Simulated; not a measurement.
# Dielectric screening across eight layers of RbBr(001)

Eight layers of RbBr(001) in a weak electric field along the normal (PBE in the unnamed code), with the atoms held in place. The curve is the change of the local field over that of the applied one, averaged over planes and then over 3.4 Å along z; ticks mark the 8 atomic layers.

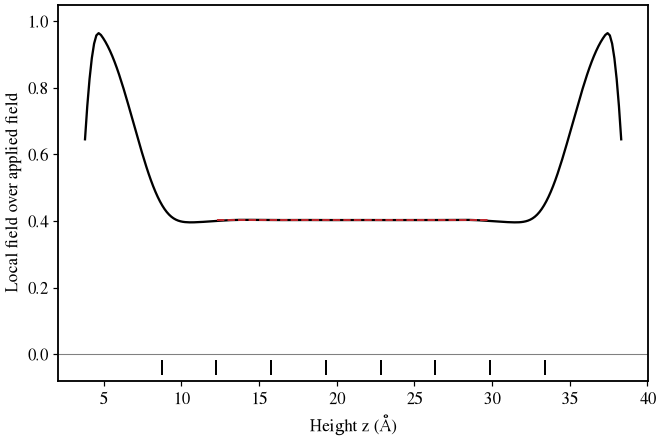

In the middle it averages 0.40 of the applied field (dashed), whose inverse, about 2.5, is a rough figure for the permittivity of the interior across the layers, from the electrons alone since the atoms are held.

Unless a measurement is named, the values are calculated.

Wall times in the study that this comes from, which may hold more runs than are used here (unnamed code, SCF, PBE, RbBr, 16 atoms, k-mesh 6×6×1, cutoff 420 eV): 2 runs, 33 s each, on 8 threads of Arm Neoverse N1, shared host.
